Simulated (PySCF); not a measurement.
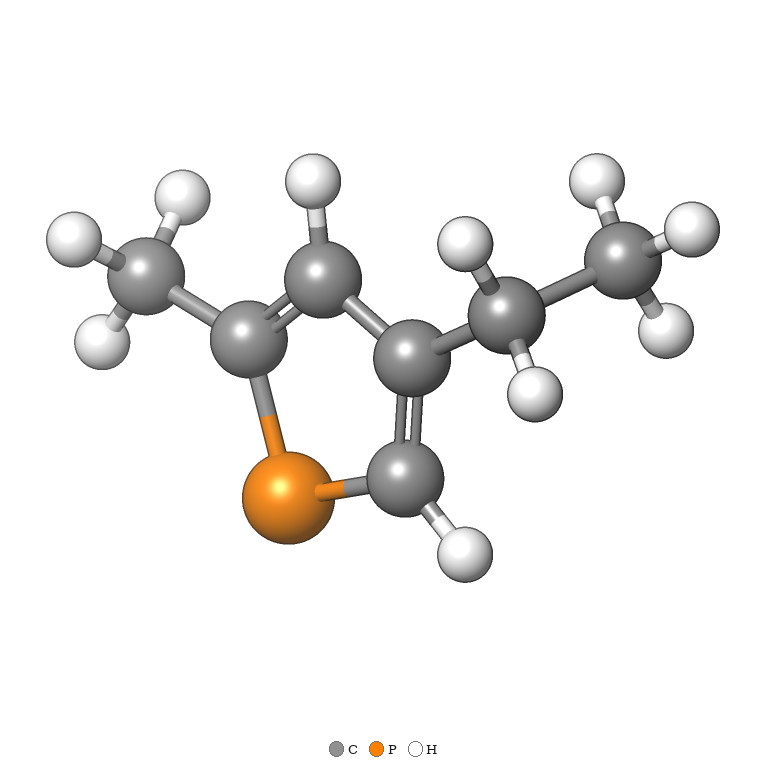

The species has charge −1 and is a spin singlet. Computed geometry: GFN2-xTB optimisation. No frequency run is at hand to confirm it as a minimum.

Draw it as a skeletal formula.

SMILES: CCc1c[p-]c(C)c1

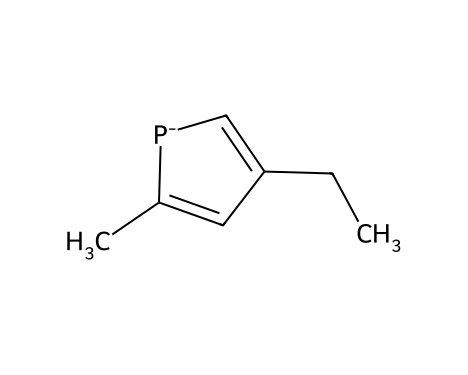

Timing: the TDDFT PBE0/def2-SVPD run behind this (18 atoms in its input) needed 2.1 min on one thread (processor not recorded).
